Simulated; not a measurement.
Run report: GeBH5SO, nudged elastic band

GeBH5SO, computed with RKS PBE0/def2-mTZVP.

It belongs to a series of runs on one base structure; here: band between the two ends. Figures and captions count atoms from 1; the log counts them from 0 in places.

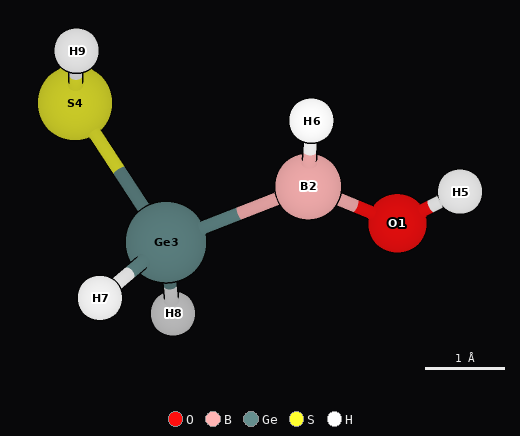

*The structure as given in the input (ball-and-stick view, seen at a tilt; atoms are numbered from 1 in the order of the input). Sticks mark near contacts.*

Bond lengths as drawn: B–Ge 2.07 Å, B–H 1.20 Å, B–O 1.35 Å, Ge–H 1.54 Å, Ge–S 2.25 Å, H–O 0.97 Å and H–S 1.35 Å.

Input:
```yaml
crystal:
  periodic: [false, false, false]
  atoms:
    - { symbol: O, position_ang: [0.035592, 0.876062, -1.996509] }
    - { symbol: B, position_ang: [0.109464, 0.869579, -0.651126] }
    - { symbol: Ge, position_ang: [0.433861, -0.931689, 0.32459] }
    - { symbol: S, position_ang: [-1.303619, -1.255813, 1.718666] }
    - { symbol: H, position_ang: [-0.151499, 1.745511, -2.372206] }
    - { symbol: H, position_ang: [-0.04539, 1.887304, -0.030999] }
    - { symbol: H, position_ang: [1.735507, -0.952912, 1.156306] }
    - { symbol: H, position_ang: [0.402371, -2.180241, -0.573248] }
    - { symbol: H, position_ang: [-1.127785, -0.1041, 2.407426] }
basis:
  gaussian: { orbitals: def2-mTZVP }
hamiltonian:
  xc: pbe0
neb:
  order_check: false
  images: 7
  f_tol: 0.05
  max_iterations: 60
  initial_path: idpp
  final_atoms:
    - { symbol: O, position_ang: [-0.76668712, 1.38420468, -0.70609772] }
    - { symbol: B, position_ang: [0.36562446, 0.66207744, -0.82740333] }
    - { symbol: Ge, position_ang: [0.58504627, -0.96041854, 0.4457271] }
    - { symbol: S, position_ang: [-1.18779478, -1.06038365, 1.81302213] }
    - { symbol: H, position_ang: [-0.82789368, 2.12789795, -1.3186366] }
    - { symbol: H, position_ang: [1.19145233, 0.9636862, -1.64455943] }
    - { symbol: H, position_ang: [1.85423501, -0.85779461, 1.31683751] }
    - { symbol: H, position_ang: [0.68606771, -2.29421493, -0.32463688] }
    - { symbol: H, position_ang: [-1.81154819, -0.01135354, 1.22864721] }
```

Machine: 2 threads of AMD EPYC (Zen 5), 24 GiB of memory available, shared host.

Launched with:
```bash
dft run input.yaml --threads 2 --pin off --max-ram 3072MiB --backend cpu --events-out ev --progress --plain --runs-dir out
```

What the program printed:
```
Engine: dft, x86_64-unknown-linux-gnu
Functional definition: PBE0
  parameter a = 0.25
  parameter kappa = 0.804
  parameter beta = 0.06672455060314922
  exchange = (1 - a)*pbe_x(kappa = kappa, mu = beta*pi^2/3) + a*exact_x
  correlation = pbe_c(beta = beta)
1173 factors; integrals over basis functions are off by at most 4.6e-4 eV
mean field evaluation 1: about -70142.6974 eV, gradient 5.0e1 eV
mean field evaluation 2: about -70136.2309 eV, gradient 7.8e1 eV
mean field evaluation 4: about -70146.6921 eV, gradient 2.7e0 eV
mean field evaluation 8: about -70146.7298 eV, gradient 1.7e-1 eV
mean field evaluation 16: about -70146.7299 eV, gradient 8.1e-6 eV
mean field -70146.72987305 eV, -2577.8447756735 hartree, gradient 8.8e-6 eV, S^2 0.000000; 0 other end points of the search recorded, 0 dependent functions left out
the calculation of the forces begins
reference -70146.72990524 eV, -2577.8447768562 hartree; 33, 33 occupied and 83, 83 virtual orbitals, 1173 factors
1173 factors; integrals over basis functions are off by at most 5.0e-4 eV
mean field evaluation 32: about -70146.7497 eV, gradient 3.9e-5 eV
mean field -70146.74971564 eV, -2577.8455048751 hartree, gradient 4.0e-5 eV, S^2 0.000000; 0 other end points of the search recorded, 0 dependent functions left out
[... from here on the field's lines of each further geometry are left out, up to the last ...]
NEB iter   1: max|band force component| = 7.052e-1 eV/Å  barrier→ = 0.1349 eV  barrier← = 0.1548 eV  Δτ_max = 0.1385 Å  (244 SCF iters)
NEB iter   2: max|band force component| = 3.157e-1 eV/Å  barrier→ = 0.0829 eV  barrier← = 0.1028 eV  CI = image 4  Δτ_max = 0.1079 Å  (206 SCF iters)
NEB iter   3: max|band force component| = 2.054e-1 eV/Å  barrier→ = 0.0655 eV  barrier← = 0.0853 eV  CI = image 4  Δτ_max = 0.0401 Å  (213 SCF iters)
NEB iter   4: max|band force component| = 7.729e-2 eV/Å  barrier→ = 0.0571 eV  barrier← = 0.0769 eV  CI = image 4  Δτ_max = 0.0193 Å  (210 SCF iters)
NEB iter   5: max|band force component| = 4.643e-2 eV/Å  barrier→ = 0.0548 eV  barrier← = 0.0746 eV  CI = image 4  Δτ_max = 0.0402 Å  (196 SCF iters)
NEB iter   6: max|band force component| = 9.224e-2 eV/Å  barrier→ = 0.0525 eV  barrier← = 0.0723 eV  CI = image 4  Δτ_max = 0.0202 Å  (30 SCF iters)
NEB iter   7: max|band force component| = 7.231e-2 eV/Å  barrier→ = 0.0510 eV  barrier← = 0.0708 eV  CI = image 4  Δτ_max = 0.0201 Å  (210 SCF iters)
NEB iter   8: max|band force component| = 6.659e-2 eV/Å  barrier→ = 0.0501 eV  barrier← = 0.0699 eV  CI = image 4  Δτ_max = 0.0201 Å  (197 SCF iters)
NEB iter   9: max|band force component| = 6.314e-2 eV/Å  barrier→ = 0.0492 eV  barrier← = 0.0690 eV  CI = image 4  Δτ_max = 0.0201 Å  (202 SCF iters)
NEB iter  10: max|band force component| = 4.776e-2 eV/Å  barrier→ = 0.0483 eV  barrier← = 0.0682 eV  CI = image 4  Δτ_max = 0.0201 Å  (191 SCF iters)
NEB iter  11: max|band force component| = 4.207e-2 eV/Å  barrier→ = 0.0475 eV  barrier← = 0.0674 eV  CI = image 4  Δτ_max = 0.0403 Å  (25 SCF iters)
NEB iter  12: max|band force component| = 8.323e-2 eV/Å  barrier→ = 0.0461 eV  barrier← = 0.0659 eV  CI = image 4  Δτ_max = 0.0809 Å  (30 SCF iters)
NEB iter  13: max|band force component| = 9.582e-2 eV/Å  barrier→ = 0.0437 eV  barrier← = 0.0635 eV  CI = image 4  Δτ_max = 0.0403 Å  (209 SCF iters)
NEB iter  14: max|band force component| = 9.522e-2 eV/Å  barrier→ = 0.0428 eV  barrier← = 0.0626 eV  CI = image 4  Δτ_max = 0.0405 Å  (208 SCF iters)
NEB iter  15: max|band force component| = 7.190e-2 eV/Å  barrier→ = 0.0422 eV  barrier← = 0.0620 eV  CI = image 4  Δτ_max = 0.0403 Å  (208 SCF iters)
NEB iter  16: max|band force component| = 7.722e-2 eV/Å  barrier→ = 0.0417 eV  barrier← = 0.0615 eV  CI = image 4  Δτ_max = 0.0201 Å  (202 SCF iters)
the calculation of the forces begins
reference -70146.73834010 eV, -2577.8450868318 hartree; 33, 33 occupied and 83, 83 virtual orbitals, 1173 factors
1173 factors; integrals over basis functions are off by at most 5.5e-4 eV
mean field evaluation 896: about -70142.6267 eV, gradient 5.0e1 eV
mean field -70146.68834299 eV, -2577.8432494719 hartree, gradient 2.6e-5 eV, S^2 0.000000; 1 other end points of the search recorded, 0 dependent functions left out
the calculation of the forces begins
reference -70146.68837544 eV, -2577.8432506643 hartree; 33, 33 occupied and 83, 83 virtual orbitals, 1173 factors
NEB iter  17: max|band force component| = 3.447e-2 eV/Å  barrier→ = 0.0415 eV  barrier← = 0.0614 eV  CI = image 4  Δτ_max = 0.0000 Å  (375 SCF iters)
```

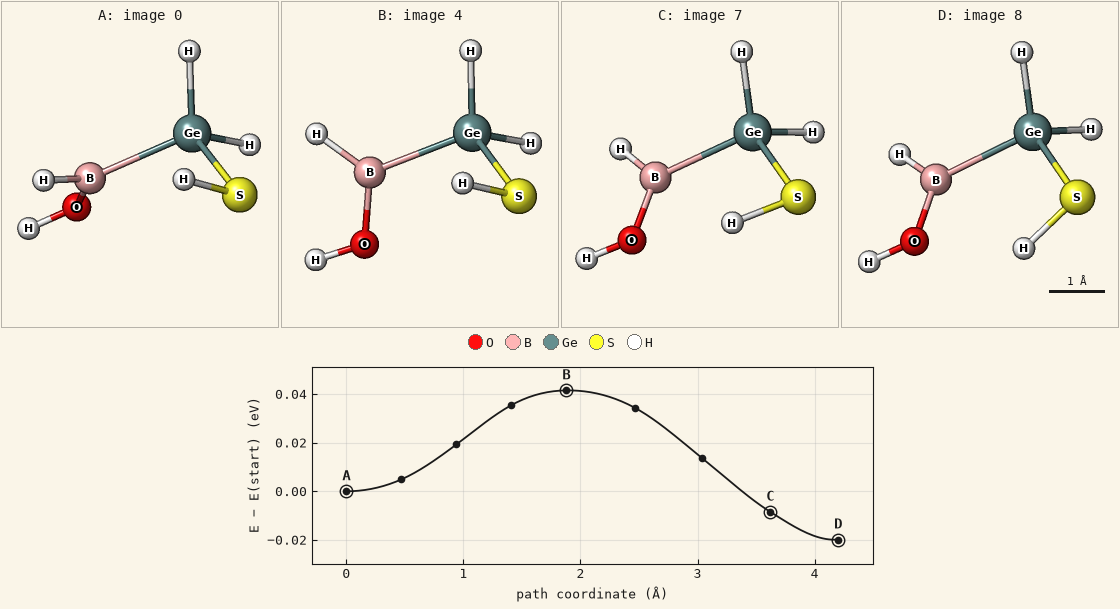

*Images of the last band (counted from 0; ball-and-stick, seen at a tilt) above the energy along the path; the line is a cubic interpolation that uses the forces.*

The highest image is number 4, 0.042 eV above the start and 0.061 eV above the end (the climbing image); the end lies 0.020 eV below the start. The path is 4.20 Å long. The band converged in 17 iterations.

```
Total energy: -70146.68837544 eV, -2577.8432506643 hartree
Atom 0 at    -0.669060     1.126462    -1.478919 Å, force    -0.001690    -0.001488    -0.001370 eV/Å
Atom 1 at     0.333982     0.953939    -0.597935 Å, force    -0.002424    -0.000939    -0.003915 eV/Å
Atom 2 at     0.520956    -0.920555     0.288914 Å, force    -0.003814     0.003037     0.001863 eV/Å
Atom 3 at    -1.395171    -1.564420     1.271076 Å, force     0.001023     0.001740    -0.002364 eV/Å
Atom 4 at    -0.711218     2.014225    -1.855296 Å, force     0.002676     0.000754     0.001765 eV/Å
Atom 5 at     1.078169     1.863031    -0.345467 Å, force     0.002176    -0.000345     0.001436 eV/Å
Atom 6 at     1.653532    -0.975662     1.336760 Å, force    -0.000919     0.001719     0.000197 eV/Å
Atom 7 at     0.764250    -2.044228    -0.736286 Å, force     0.000820    -0.001397     0.000077 eV/Å
Atom 8 at    -1.486938    -0.499090     2.100052 Å, force     0.002154    -0.003080     0.002312 eV/Å
Dipole moment:     0.211739     0.695654    -0.226896 e Å
this run last wrote the band of iteration 17 to [file]; this run last wrote the band within `neb.f_tol` of iteration 11 to [file]
```

The last band as extended XYZ (Å, eV, eV/Å):
```
9
Properties=species:S:1:pos:R:3:forces:R:3 image=0 energy=-70146.72987
O     0.0356    0.8761   -1.9965    0.0021  -0.0019   0.0017
B     0.1095    0.8696   -0.6511    0.0022   0.0001  -0.0034
Ge    0.4339   -0.9317    0.3246   -0.0022  -0.0044   0.0012
S    -1.3036   -1.2558    1.7187    0.0045   0.0089   0.0020
H    -0.1515    1.7455   -2.3722   -0.0020   0.0011  -0.0005
H    -0.0454    1.8873   -0.0310   -0.0005   0.0005   0.0020
H     1.7355   -0.9529    1.1563   -0.0019   0.0006  -0.0022
H     0.4024   -2.1802   -0.5732    0.0012   0.0016   0.0003
H    -1.1278   -0.1041    2.4074   -0.0034  -0.0063  -0.0011
9
Properties=species:S:1:pos:R:3:forces:R:3 image=1 energy=-70146.72498
O    -0.1534    0.8969   -1.9326    0.0101  -0.0092  -0.0021
B     0.1853    0.8936   -0.6285   -0.0045   0.0090  -0.0061
Ge    0.4735   -0.9315    0.3118   -0.0032  -0.0025   0.0034
S    -1.3574   -1.2878    1.5761    0.0033   0.0007   0.0032
H    -0.3323    1.7767   -2.2873    0.0069   0.0051  -0.0001
H     0.2604    1.9270   -0.0196   -0.0143  -0.0012   0.0047
H     1.7119   -0.9764    1.2325    0.0013  -0.0012  -0.0038
H     0.4976   -2.1560   -0.6184   -0.0043  -0.0012  -0.0017
H    -1.1972   -0.1888    2.3491    0.0047   0.0005   0.0025
9
Properties=species:S:1:pos:R:3:forces:R:3 image=2 energy=-70146.71060
O    -0.3482    0.9370   -1.8225    0.0143  -0.0198  -0.0128
B     0.2479    0.9162   -0.6147   -0.0116   0.0163  -0.0087
Ge    0.5005   -0.9276    0.3044   -0.0055  -0.0030   0.0040
S    -1.3786   -1.3577    1.4709    0.0043   0.0049   0.0043
H    -0.4946    1.8242   -2.1729    0.0127   0.0077   0.0015
H     0.5666    1.9444   -0.0805   -0.0196   0.0004   0.0137
H     1.6968   -0.9827    1.2783    0.0025  -0.0023  -0.0041
H     0.5855   -2.1250   -0.6575   -0.0071  -0.0020  -0.0028
H    -1.2876   -0.2751    2.2775    0.0100  -0.0023   0.0050
9
Properties=species:S:1:pos:R:3:forces:R:3 image=3 energy=-70146.69441
O    -0.5267    1.0124   -1.6644    0.0058  -0.0287  -0.0169
B     0.2964    0.9331   -0.6017   -0.0161   0.0283  -0.0041
Ge    0.5195   -0.9284    0.2972   -0.0016  -0.0035   0.0032
S    -1.3784   -1.4567    1.3850    0.0011   0.0086   0.0027
H    -0.6268    1.9039   -2.0198    0.0147   0.0099   0.0024
H     0.8406    1.9206   -0.1858   -0.0073  -0.0018   0.0107
H     1.6900   -0.9854    1.3022    0.0009  -0.0009  -0.0041
H     0.6717   -2.0930   -0.6973   -0.0046  -0.0030  -0.0025
H    -1.3979   -0.3528    2.1675    0.0071  -0.0089   0.0086
9
Properties=species:S:1:pos:R:3:forces:R:3 image=4 energy=-70146.68834
O    -0.6691    1.1265   -1.4789   -0.0017  -0.0015  -0.0014
B     0.3340    0.9539   -0.5979   -0.0024  -0.0009  -0.0039
Ge    0.5210   -0.9206    0.2889   -0.0038   0.0030   0.0019
S    -1.3952   -1.5644    1.2711    0.0010   0.0017  -0.0024
H    -0.7112    2.0142   -1.8553    0.0027   0.0008   0.0018
H     1.0782    1.8630   -0.3455    0.0022  -0.0003   0.0014
H     1.6535   -0.9757    1.3368   -0.0009   0.0017   0.0002
H     0.7642   -2.0442   -0.7363    0.0008  -0.0014   0.0001
H    -1.4869   -0.4991    2.1001    0.0022  -0.0031   0.0023
9
Properties=species:S:1:pos:R:3:forces:R:3 image=5 energy=-70146.69544
O    -0.7893    1.2507   -1.1954   -0.0081  -0.0204   0.0083
B     0.3671    0.9476   -0.5765   -0.0115   0.0321   0.0006
Ge    0.5509   -0.9411    0.2746    0.0029   0.0024   0.0074
S    -1.3777   -1.6617    1.1669   -0.0028   0.0072  -0.0013
H    -0.8080    2.1353   -1.5807    0.0069   0.0142   0.0089
H     1.2526    1.7586   -0.5244    0.0172  -0.0195  -0.0235
H     1.6584   -0.9940    1.3501   -0.0063   0.0066   0.0010
H     0.8746   -2.0228   -0.7740    0.0086  -0.0054  -0.0001
H    -1.6400   -0.5189    1.8423   -0.0068  -0.0173  -0.0012
9
Properties=species:S:1:pos:R:3:forces:R:3 image=6 energy=-70146.71630
O    -0.8376    1.3838   -0.8832   -0.0060  -0.0135   0.0193
B     0.3929    0.9406   -0.5628   -0.0150   0.0182   0.0015
Ge    0.5681   -0.9614    0.2528    0.0017  -0.0019   0.0078
S    -1.3841   -1.7360    1.0370    0.0026   0.0117   0.0015
H    -0.8477    2.2672   -1.2718    0.0109   0.0141   0.0107
H     1.3532    1.6394   -0.7452    0.0107  -0.0170  -0.0294
H     1.6322   -1.0142    1.3720   -0.0057   0.0084   0.0002
H     0.9762   -2.0045   -0.8057    0.0130  -0.0057  -0.0004
H    -1.7646   -0.5612    1.5897   -0.0121  -0.0145  -0.0112
9
Properties=species:S:1:pos:R:3:forces:R:3 image=7 energy=-70146.73831
O    -0.8247    1.4793   -0.5673    0.0098  -0.0046   0.0238
B     0.4045    0.9286   -0.5311   -0.0074  -0.0165  -0.0177
Ge    0.5872   -0.9955    0.2222    0.0001   0.0021   0.0239
S    -1.3831   -1.7709    0.9576    0.0068   0.0039  -0.0004
H    -0.8434    2.3732   -0.9312    0.0053   0.0085   0.0073
H     1.3596    1.5455   -0.9183   -0.0103   0.0077  -0.0168
H     1.6274   -1.0550    1.3640   -0.0059  -0.0020   0.0000
H     1.0461   -2.0054   -0.8475    0.0069  -0.0013  -0.0026
H    -1.8851   -0.5460    1.2345   -0.0053   0.0022  -0.0175
9
Properties=species:S:1:pos:R:3:forces:R:3 image=8 energy=-70146.74972
O    -0.7355    1.5300   -0.3439    0.0019   0.0027  -0.0006
B     0.4286    0.8798   -0.5448   -0.0020  -0.0052   0.0017
Ge    0.5673   -1.0496    0.2033   -0.0021   0.0051  -0.0010
S    -1.3384   -1.5588    1.2670   -0.0049   0.0074  -0.0022
H    -0.7569    2.4231   -0.7098    0.0006  -0.0021   0.0001
H     1.3266    1.4144   -1.1351   -0.0001   0.0028  -0.0009
H     1.7302   -1.2107    1.2044   -0.0017  -0.0004   0.0003
H     0.7993   -2.0905   -0.9127   -0.0008  -0.0002   0.0011
H    -1.9327   -0.3840    0.9546    0.0092  -0.0101   0.0014
```

Key numbers:

- outcome: converged
- highest image above the start: 0.042 eV
- highest image above the end: 0.061 eV
- wall time: 2.4 min (CPU time 4.5 min)
- peak memory: 0.29 GiB

Whether the highest image is a saddle point, and of what order, was not checked.
